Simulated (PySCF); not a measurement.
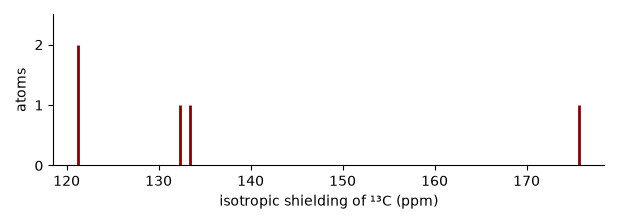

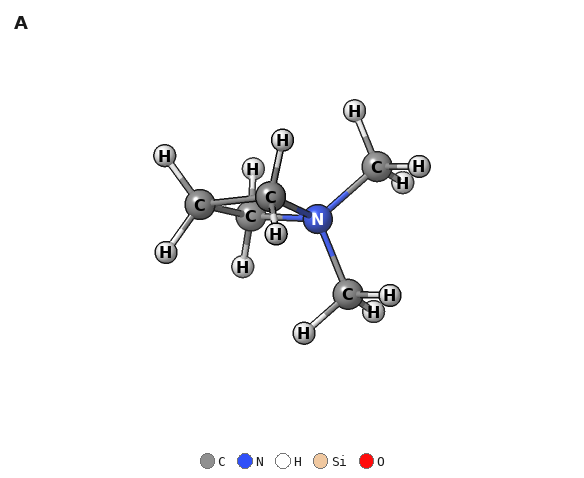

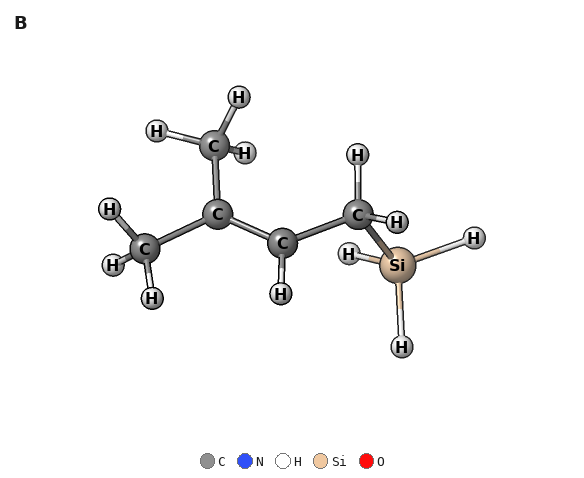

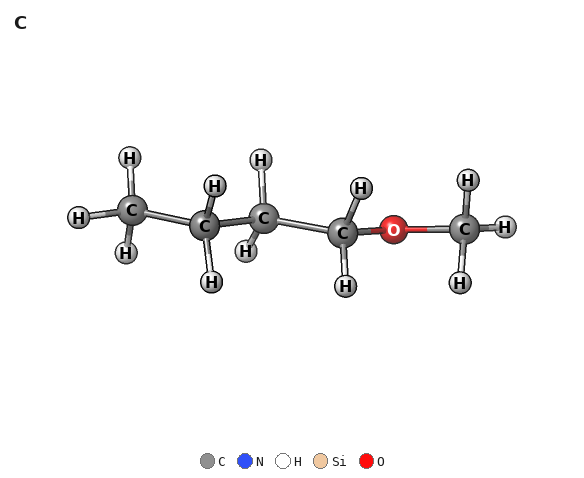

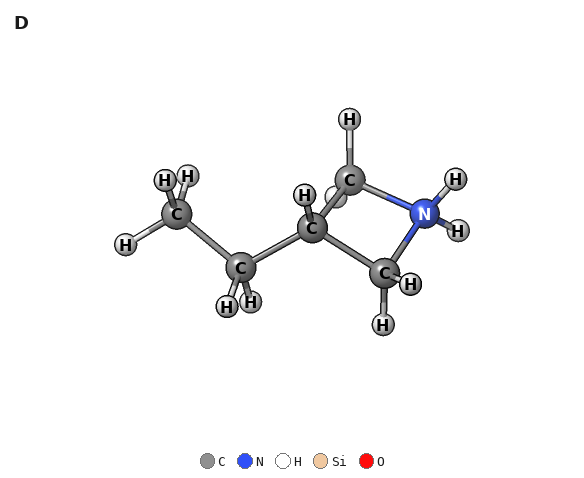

The sticks are computed shieldings of one of the molecules, for one fixed geometry (GFN2-xTB) with near-equal lines merged to their mean. Low shielding means a high chemical shift. Method: GIAO PBE0/pcSseg-1 NMR shielding, non-relativistic, gas phase (PySCF 2.14.0).

Question: Match the spectrum to a structure.

Answer: A, `C[N+]1(C)CCC1`. Its 5 C atoms give lines at 121.3 (2 atoms), 132.3, 133.4, 175.7 ppm.

Run times: 4 timed runs behind this (PBE0/pcSseg-1 NMR shielding; inputs of 18 atoms) took 17 to 20 s of wall time each, on one thread (processor not recorded).
